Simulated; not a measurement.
# PtS2 monolayer (1T): optical mode 3 A2u against strain, fitted and tested on a withheld row

System: PtS2 monolayer (1T), 1 Pt and 2 S in the cell. From the study “PtS2 monolayer (1T) under biaxial strain in the plane of the sheet”.

Method: DFT PBEsol, scalar-relativistic, plane waves, PAW; PAW set soft_1. Settings shared by all rows: cutoff 420 eV. These are harmonic frequencies at zero temperature: anharmonic shifts, linewidths and thermal expansion are left out. Spin-orbit coupling is left out, which can matter for the heavy elements here. The starting cell was built on a prototype and not taken from a measurement. The PAW files were made for PBE; the program adapts parts of them to the functional of the run, but their partial waves stay those of PBE, an approximation that was not tested in this session. Only the zone centre was solved, so an instability at another wavevector cannot show here. In a sheet the LO-TO splitting vanishes at the zone centre, so no such term is missing here.

Optical modes are counted from below at rest and tracked from member to member by their patterns, and modes that stay within 0.3 cm⁻¹ of each other stand once; labels, where given, are those at rest; the cell is clamped and the atoms are relaxed.

Results; the value marked ? is withheld:

| strain (%) | optical mode 3 A2u (cm⁻¹) |
| --- | --- |
| -3 | 323.47 |
| -2 | 324.76 |
| -1 | ? |
| 0 | 325.78 |
| 1 | 325.41 |
| 2 | 324.41 |
| 3 | 322.74 |
| 4 | 320.41 |
| 5 | 317.42 |

**Question.** Fit the rows given and predict the optical mode 3 A2u at strain = -1 %.

**Law.** A mode that keeps its pattern shifts smoothly with strain, linearly at first; a cubic holds the slope and its change. In symbols, ω = c0 + c1 x + c2 x² + c3 x³, x in %, with optical mode 3 A2u in cm⁻¹.

**Fit.** Least squares on 8 rows gives c0 = 325.778, c1 = -0.078567, c2 = -0.29719 and c3 = -0.0043819.

| strain (%) | computed | fit | computed − fit |
| --- | --- | --- | --- |
| -3 | 323.47 | 323.457 | 0.013 |
| -2 | 324.76 | 324.781 | -0.021 |
| 0 | 325.78 | 325.778 | 0.002 |
| 1 | 325.41 | 325.398 | 0.012 |
| 2 | 324.41 | 324.397 | 0.013 |
| 3 | 322.74 | 322.749 | -0.009 |
| 4 | 320.41 | 320.428 | -0.018 |
| 5 | 317.42 | 317.408 | 0.012 |

At zero strain the mode shifts by -0.0786 cm⁻¹, or -0.0241 %, for each percent of strain.

**Prediction.** At strain = -1 % the law predicts 325.564 cm⁻¹. The computed value is 325.55 cm⁻¹, 0.014 below the prediction (under 0.1 % of it). The row lies between fitted rows, so this is an interpolation. The miss is about equal to the rms residual of the fit, 0.014.

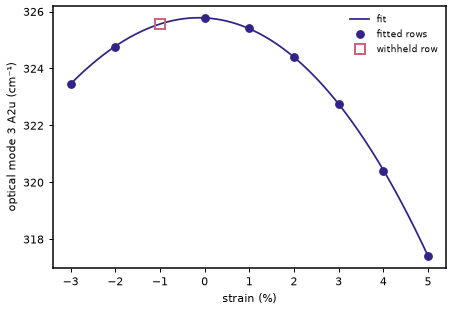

The rows, the fitted law and the withheld row.

Measured cost of this study's runs, whether or not they are used above (PBEsol, PtS2, 3 atoms, cutoff 420 eV), all on 4 threads of Arm Neoverse V2, shared host:

| run | k-mesh | runs | wall time |
| --- | --- | --- | --- |
| cell relaxation | 6×6×1 | 1 | 4.8 s |
| cell relaxation | 9×9×1 | 2 | 5 to 5.8 s each |
| DFPT phonons | 9×9×1 | 9 | 28 to 37 s each |
| relaxation of atoms | 9×9×1 | 8 | 4.9 to 5.6 s each |

[Hosts, paths, dates, database ids (printed as entryN), source tags and the programs' standing remarks are cut or masked in the printed files.]
